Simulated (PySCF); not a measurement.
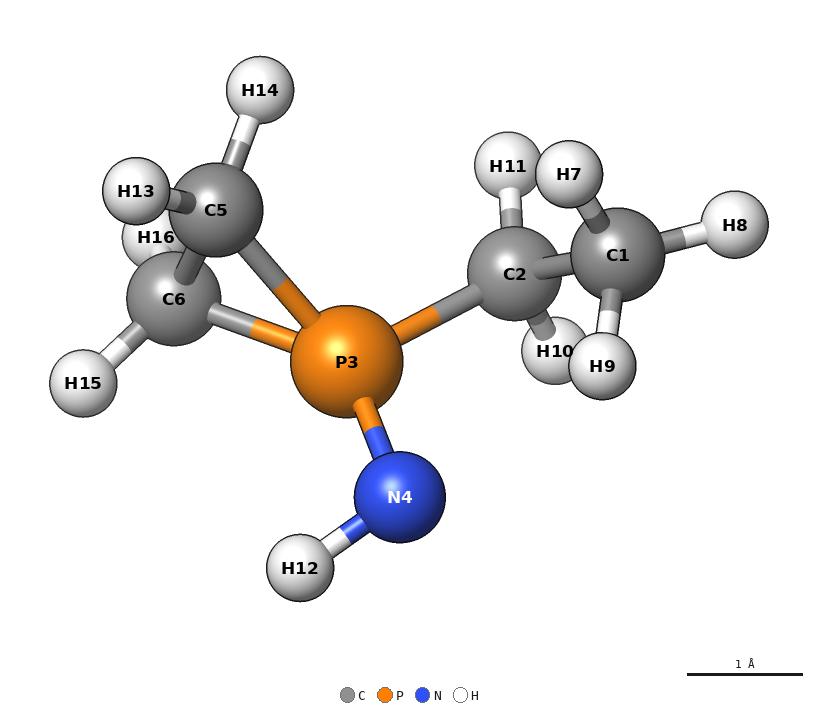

Orthographic view with a scale bar. Geometry: a distorted geometry made from a computed GFN2-xTB structure, not a minimum.

Give an XYZ file in the frame of the picture: x to the right, y up, z towards the viewer, origin at the mean of the atomic positions.

```xyz
16
C4H10NP
C    2.03   0.31   0.50
C    1.13   0.15  -0.76
P   -0.34  -0.62  -0.06
N    0.12  -1.81   0.82
C   -1.49   0.71   0.48
C   -1.86  -0.07  -0.81
H    1.61   1.02   1.22
H    3.06   0.58   0.27
H    1.90  -0.66   1.09
H    1.49  -0.53  -1.61
H    1.07   1.09  -1.33
H   -0.75  -2.43   0.90
H   -2.19   0.87   1.36
H   -1.10   1.76   0.18
H   -2.65  -0.82  -0.57
H   -2.02   0.47  -1.69
```

Timing: the PBE0/pcSseg-1 NMR shielding run behind this (16 atoms in its input) took 17 s on one thread of Arm Neoverse V1, with a peak memory of 0.73 GiB. The host was shared with other jobs, which can slow a run.
